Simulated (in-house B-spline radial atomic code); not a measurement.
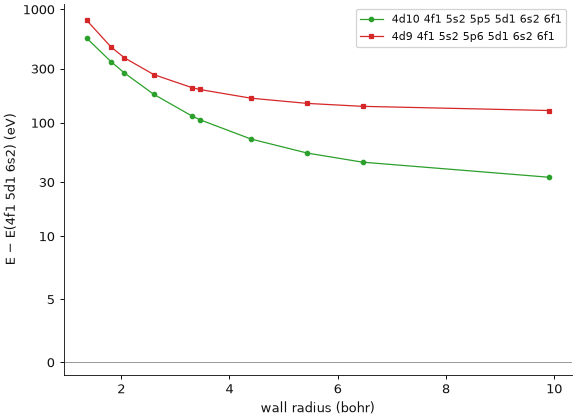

A free Ce atom in the configuration [Xe] 4f1 5d1 6s2 (high spin). It is put inside a hard spherical wall of varying radius. Method: non-relativistic PBE, spin-polarised, spherical fractional occupations, point nucleus, hard spherical wall, basis-set limit; computed with an in-house B-spline radial code. The plot shows the energy of other fillings against the starting one at the same radius, on a scale that is linear within ±10 eV and logarithmic beyond.

> Does confinement change the order of these fillings?

Against 4f1 5d1 6s2: 4d10 4f1 5s2 5p5 5d1 6s2 6f1 lies 33.2 eV above it at 9.9 bohr and never crosses it, ending at 559.3 eV at 1.36 bohr; 4d9 4f1 5s2 5p6 5d1 6s2 6f1 lies 128.6 eV above it at 9.9 bohr and never crosses it, ending at 804.4 eV at 1.36 bohr. At the tightest wall the lowest of the fillings run is 4f1 5d1 6s2; others weren't tried.

Timing: 30 timed runs behind this needed 0.13 to 0.23 s of wall time each (median 0.15 s), on one thread (processor not recorded).
